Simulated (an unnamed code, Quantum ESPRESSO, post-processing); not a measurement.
# 1T-CaBr2, 1 layer: response to a perpendicular field, part 5 of 6

Wanted: polarisability and gap of 1T-CaBr2, 1 layer against a perpendicular field.

Quantum ESPRESSO 7.5; plane-wave DFT, PBE, GBRV ultrasoft pseudopotentials; geometry and cross-check by the unnamed code with PAW datasets.

So far. Step 13 (Band structure: field 0.3 V/Å): Upper empty bands that drop with the field can be states of the vacuum, held by the sawtooth; they depend on the cell's width. Step 13 (Band structure: field 0.3 V/Å): Along this path the valence top lies at Γ and the conduction bottom at M.

## Step 14: Valence density

plot_num = 0 writes the valence density.

f0.rho.in reads:

```
&inputpp
  prefix = 'f0'
  outdir = './out'
  filplot = 'f0.rho.dat'
  plot_num = 0
/
```

Started as:

```bash
$ OMP_NUM_THREADS=1 mpirun -n 4 pp.x -in f0.rho.in > f0.rho.out
```

Numbers of over 12 decimals in the logs are rounded to 6 here.

The log of the run:

```text
[banner, memory and clock lines left out]
Program POST-PROC v.7.5 starts

          URL

     ./out/f0.save/

     IMPORTANT: XC functional enforced from input :
     Exchange-correlation= PBE
                           (   1   4   3   4   0   0   0)
     Any further DFT definition will be discarded
     Please, verify this is what you really want

     negative rho (up, down):  4.906E-05 0.000E+00

     Adding external electric field

     Computed dipole along edir(3) :
        Dipole                0.0000 Ry au,          0.0000 Debye
        Dipole field          0.0000 Ry au,

        Potential amp.       -0.0000 Ry
        Total length         36.3261 bohr

     Calling punch_plot, plot_num =   0
     Writing data to file  f0.rho.dat
     Message from routine chdens:
     namelist plot not found or invalid, exiting
```

This step gave:

| Item | Value |
| --- | --- |
| electrons by integration | 24.00 e |

The valence density, planar mean oscillates, so the rows of the table below give means over windows of 2 Å about each position, cut where the curve ends. Its maxima inside the range that stand out by 2 % of the span (Å: e/Å³): 8.5: 0.294, 10.0: 0.512, 11.6: 0.294. Its minima: 9.2: 0.248, 10.8: 0.248.

Mean over planes. Valence density, planar mean against z; means over each step:

```csv
z (Å),"valence density, planar mean (e/Å³)"
4,5.8e-6
6,0.00332
8,0.189
10,0.370
12,0.192
14,0.00360
16,6.3e-6
```

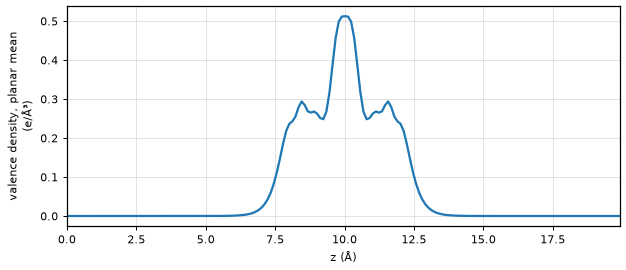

Valence density, planar mean, plotted against z.

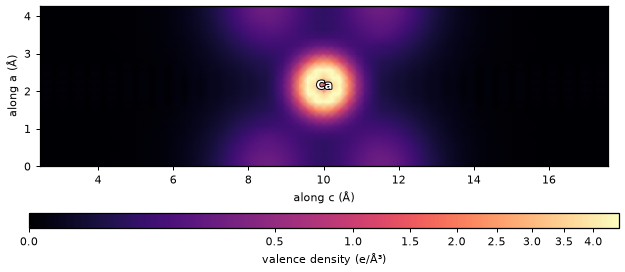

Valence density in the ca plane at fractional y = 0.000, with atoms of Ca within 0.2 Å of it. It is the smooth field of the valence electrons, not physical close to the nuclei. The map starts off the cell's origin, so that atoms lie inside it. The colour scale is stretched toward low values. The far vacuum is left out of the map.

The density integrates to 24.000 electrons, as the 24 of the input ask.

## Step 15: Valence density

f2.rho.in reads:

```
&inputpp
  prefix = 'f2'
  outdir = './out'
  filplot = 'f2.rho.dat'
  plot_num = 0
/
```

Started as:

```bash
$ OMP_NUM_THREADS=1 mpirun -n 4 pp.x -in f2.rho.in > f2.rho.out
```

## Step 16: Charge moved by a field of 0.2 V/Å

Read from the output:

- largest charge moved across a plane: 9.17e-4 e/Å²
- dipole step: -0.8447 eV

The planar mean by z:

```csv
z (Å),planar mean (e/Å³)
2,3.2e-9
4,5.3e-7
6,6.7e-5
8,3.4e-4
10,3.4e-6
12,-3.3e-4
14,-6.5e-5
16,-4.1e-7
18,-1.7e-9
```

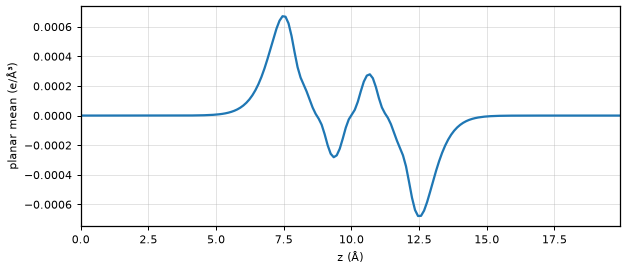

Planar mean against z.

Running integral, electrons below z against z:

```csv
z (Å),"running integral, electrons below z (e/Å²)"
2,1.5e-9
4,2.4e-7
6,3.3e-5
8,8.2e-4
10,7.3e-4
12,7.9e-4
14,2.4e-5
16,1.3e-7
18,0
```

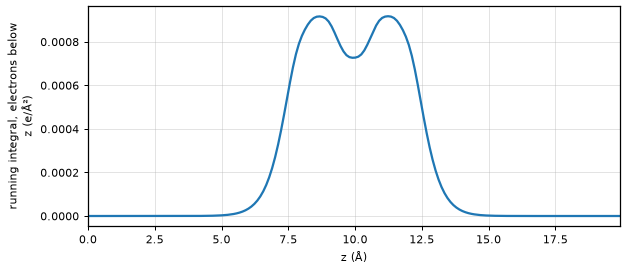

Running integral, electrons below z against z.

## Step 17: Polarisability from the dipole between 0 and 0.1 V/A

Numbers from this step:

| Item | Value |
| --- | --- |
| change of slope in the vacuum | 0.10000 eV/Å |
| polarisability a cell | 5.315 Å³ |
| sheet polarisability 4πα/A | 4.217 Å |

Change of the potential energy, second field less first against z:

```csv
z (Å),"change of the potential energy, second field less first (eV)"
0,-0.395
1,-0.690
2,-0.590
3,-0.490
4,-0.390
5,-0.290
6,-0.191
7,-0.100
8,-0.0482
9,-0.0285
10,-4.1e-4
11,0.0277
12,0.0471
13,0.0985
14,0.189
15,0.288
16,0.388
17,0.488
18,0.588
19,0.688
```

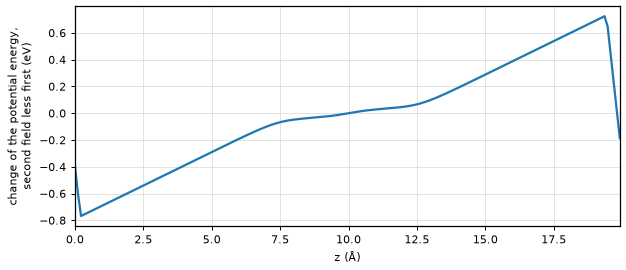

Change of the potential energy, second field less first, plotted against z.

## Step 18: Dipole against field

The dipole along the normal, dipole moment by applied field:

```csv
applied field (V/Å),"dipole along the normal, dipole moment (e·Å)"
0.000,0
0.100,0.0369
0.200,0.0740
0.300,0.111
```

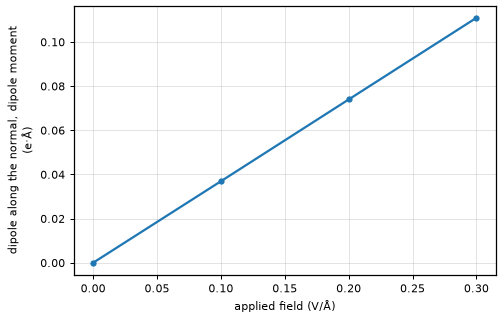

Dipole along the normal, dipole moment against applied field.

## Step 19: The same in the unnamed code: field 0.1 V/Å

A second code with its own PAW datasets, on the same atoms.

Level of this step: plane-wave DFT, PBE, unnamed-code PAW (unnamed code).

input.yaml reads:

```yaml
crystal:
  lattice:
    - [4.2769134788, 0.0, 0.0]
    - [-2.1384567394, 3.7039157224, 0.0]
    - [0.0, 0.0, 20.0239250432]
  atoms:
    - { symbol: Br, position: [0.6666666667, 0.3333333333, 0.4218533194] }
    - { symbol: Ca, position: [0.0, 0.0, 0.5000000156] }
    - { symbol: Br, position: [0.3333333333, 0.6666666667, 0.578146665] }
kpoints:
  mp_grid: { grid: [6, 6, 1] }
hamiltonian:
  xc: pbe
scf:
  occupations: { method: fermi_dirac, width: 0.054 }
  convergence: { dr2_threshold: 1.0e-09 }
efield:
  axis: 3
  dipole_correction: true
  ramp_position: 0.97
  ramp_width: 0.04
  amplitude: 0.1
output:
  write_potential: true
  write_density: true
  volumetric_format: npy
```

Started as:

```bash
$ dft run input.yaml --threads 4 --pin off --max-ram 8192MiB --backend cpu --events-out ev --progress --plain --runs-dir out
```

The log of the run:

```text
[...]
Crystal: 3 atoms, lattice volume = 317.206 Å³
Basis set: ecut = 420 eV, 6205 PW (Γ)
Bands: 16, of which v1, the nominal top of the filled ones, is band 12 counted from 1 (11 counted from 0)
Symmetry: 6 space group operations
k-points: 7 of 36 (time reversal used)
[...]
SCF iter   9: F=-7389.426261 eV  HF=-7389.426261 eV  |F-HF|=2.76e-10  |Δ(HF+E_count)|=   4.78e-9  Δρ=3.53e-7  dr2=3.71e-10  ethr=4.17e-12  p=0.037 e·Å  D=2.11e-2 V/Å  ΔV_dip=-0.42 eV  dr2_dipole=3.69e-12  V_vac-E_F(+/−)=5.73/4.31 eV  ⟨swp⟩=4.1  Hψ=381  notcnv=0
SCF 1 converged in 9 iterations: F = -7389.426261 eV  dr2 = 3.71e-10
[...]
WARN: The output density's exchange-correlation potential varies sharply where the density is thin. Do not read a vacuum level from v_tot or v_xc, or from such a field of the output density. On a cell that repeats whose density bears no net charge and no dipole along the vacuum's axis use v_es (v_loc + v_h of the components); under efield.dipole_correction with no amplitude use v_es + v_field, which holds any externa [...]
SCF converged after 9 iterations
Free energy (F): -7389.426261 eV
[...]
Internal energy: -7389.426261 eV  (E = F + TS)
E sigma→0 (E₀):  -7389.426261 eV
Fermi energy:    -2.134708 eV
Dipole field:    D = 0.021096 V/Å  (p = 0.036981 e·Å, saw-weighted, corrected)
Work function:   not extracted (applied field tilts the vacuum); planar V_es + V_field profile in the machine report
[...]
--- Band table (eV; the first three rows and the last of 7) ---
  k-point 0: bands = [... 8 lower, -5.3761, -4.7950, -4.6751, -4.6751, 0.5986, 1.0504, 1.0504, 1.4878]
  k-point 1: bands = [... 8 lower, -5.3710, -5.1126, -4.8051, -4.6811, 0.7838, 1.3110, 1.3410, 1.5324]
  k-point 2: bands = [... 8 lower, -5.4189, -5.3469, -5.0575, -4.8174, 0.4847, 1.7301, 1.8114, 2.0361]
  k-point 6: bands = [... 8 lower, -5.9974, -5.3915, -5.1687, -5.1151, 1.3239, 1.5013, 1.5029, 2.5113]
```

Elapsed: 1.3 s, on 4 threads; peak memory 0.41 GiB; 4.6 s of CPU time.

Read from the output:

| Item | Value |
| --- | --- |
| free energy | -7389.4263 eV |
| Fermi energy | -2.135 eV |
| gap by band count | 5.021 eV |
| dipole along the normal | 0.03698 e·Å |

At 0.1 V/Å the unnamed code's dipole is 0.0370 e Å against 0.0369 from pw.x.

## Step 20: Cross-check with the unnamed code: field -0.1 V/Å

input.yaml is the input of step 19 with these lines changed:

```diff
@@ -21,3 +21,3 @@
   ramp_width: 0.04
-  amplitude: 0.1
+  amplitude: -0.1
 output:
```

The log of the run:

```text
[...]
Crystal: 3 atoms, lattice volume = 317.206 Å³
Basis set: ecut = 420 eV, 6205 PW (Γ)
Bands: 16, of which v1, the nominal top of the filled ones, is band 12 counted from 1 (11 counted from 0)
Symmetry: 6 space group operations
k-points: 7 of 36 (time reversal used)
[...]
--- Band table (eV; the first three rows and the last of 7) ---
  k-point 0: bands = [... 8 lower, -5.4077, -4.8266, -4.7067, -4.7067, 0.5670, 1.0188, 1.0188, 1.4564]
  k-point 1: bands = [... 8 lower, -5.4026, -5.1442, -4.8367, -4.7127, 0.7522, 1.2794, 1.3094, 1.5008]
  k-point 2: bands = [... 8 lower, -5.4505, -5.3785, -5.0891, -4.8490, 0.4531, 1.6985, 1.7798, 2.0045]
  k-point 6: bands = [... 8 lower, -6.0290, -5.4231, -5.2003, -5.1467, 1.2924, 1.4697, 1.4713, 2.4797]
[key lines of the parts left out:]
SCF converged after 9 iterations
Free energy (F): -7389.426261 eV
Fermi energy:    -2.166307 eV
Dipole field:    D = -0.021095 V/Å  (p = -0.036979 e·Å, saw-weighted, corrected)
```

Run time: 1.2 s. Hardware: 4 threads; peak memory 0.42 GiB; 4.5 s of CPU time.

Numbers from this step:

| Item | Value |
| --- | --- |
| Fermi energy | -2.166 eV |
| dipole along the normal | -0.03698 e·Å |

## Step 21: Dipole against field, the unnamed code

The dipole along the normal, dipole moment by applied field:

```csv
applied field (V/Å),"dipole along the normal, dipole moment (e·Å)"
-0.1000,-0.0370
0.0000,2.8e-7
0.1000,0.0370
```

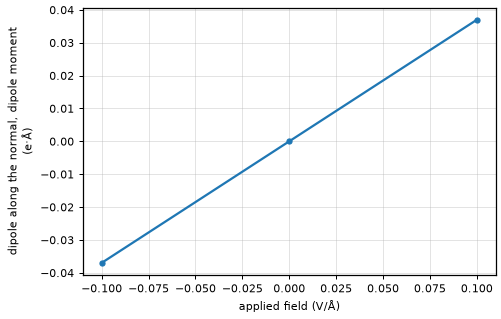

Dipole along the normal, dipole moment against applied field.

(Continued in part 6 of 6.)

[Logs are printed without paths, hosts, clocks, repeated set-up lines and the standing remarks that a program may print on its own settings, such as how far it seeks lower states.]

[Hosts, paths, dates, database ids (printed as entryN), source tags and the programs' standing remarks are cut or masked in the printed files.]

[Maps of the electrostatic potential energy from the unnamed code leave out the sawtooth potential of an applied field or a dipole correction, so their vacuum need not be flat; planar profiles and work functions include it.]
